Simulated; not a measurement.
## Electronic structure of AlH5NOSi (SMILES [NH2][Al][O][SiH3]) (doublet) in real space

Input

```
crystal:
  periodic: [false, false, false]
  atoms:
    - {symbol: N, position_ang: [-0.933809, 1.665423, -1.719999]}
    - {symbol: Al, position_ang: [0.465829, 0.682573, -1.270779]}
    - {symbol: O, position_ang: [0.347166, -0.259428, 0.129920]}
    - {symbol: Si, position_ang: [0.671326, -1.280636, 1.349280]}
    - {symbol: H, position_ang: [-0.979206, 2.263054, -2.528557]}
    - {symbol: H, position_ang: [-1.795828, 1.701063, -1.197311]}
    - {symbol: H, position_ang: [0.560400, -0.571494, 2.652304]}
    - {symbol: H, position_ang: [2.047806, -1.835388, 1.229241]}
    - {symbol: H, position_ang: [-0.295183, -2.411467, 1.338901]}
basis:
  gaussian: {orbitals: def2-TZVPP}
magnetization: {spin_polarized: true, initial_magnetization: 1}
hamiltonian: {xc: pbe0, dispersion: d4}
output: {orbitals: {seedname: orbitals}}
```

Command:

```sh
dft run in.yaml --threads 4 --pin off --events-out ev --progress --plain --max-ram 10444MiB
```

Geometry: PBE0-D4/def2-TZVP.

These are results of UKS PBE0-D4/def2-TZVPP, not measurements.

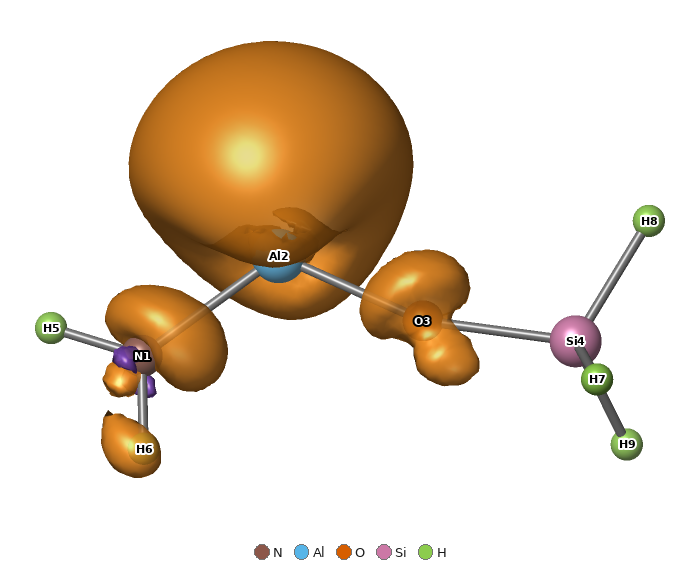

Figure 1. Isosurfaces of the spin density at +0.015 (orange) and −0.015 e/Å³ (purple), seen at a tilt.

Question: Where is the unpaired spin?

Answer: The unpaired spin (1 electron) lies mostly on Al2 (about 0.9), in electrons by Hirshfeld's partition.

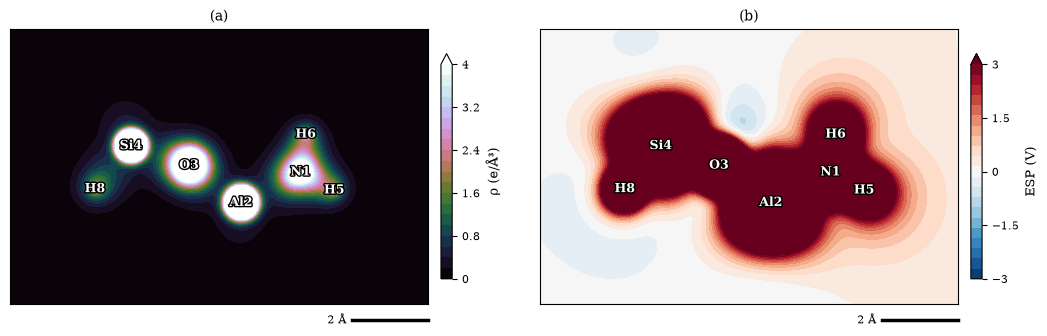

Figure 2. (a) electron density; (b) electrostatic potential on the plane of atoms Al2, N1 and H5.

Question: What do the fields say about this system?

Answer: The section cuts through N, Al, O, Si and H sites. Si–O (1.62 Å): the density is about 1.2 e/Å³ at the midpoint. Al–O (1.69 Å): the density is about 0.88 e/Å³ at the midpoint. Al–N (1.77 Å): ρ at the midpoint is about 0.86 e/Å³. N–H (1.01 Å): ρ at the midpoint is about 2.9 e/Å³. Si–H (1.49 Å): the density is about 0.82 e/Å³ at the midpoint. In this plane, outside the dense part of the molecule, the potential is most negative (−0.7 V) near O3.

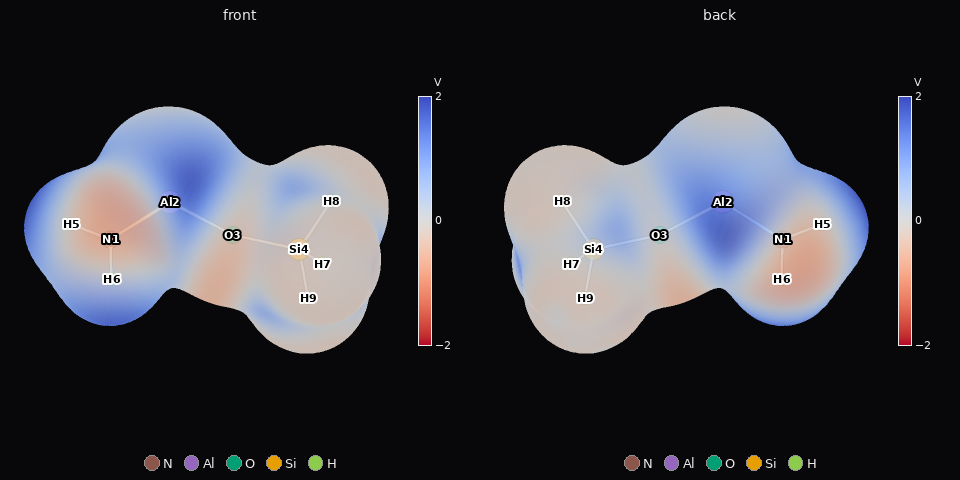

Figure 3. The electrostatic potential painted on the density surface at 0.002 e/bohr³, seen from the front and from behind; red is negative and blue positive.

Question: Where is the surface potential most negative and most positive?

Answer: The most negative region (about −0.8 V) lies over N1, the most positive (about +1.8 V) over Al2 and H5.

The PBE0-D4/def2-TZVPP single point behind this (9 atoms in its input) took 3.1 s (wall time) on 4 threads of Arm Neoverse V2. The host was shared, and the program was a development build.
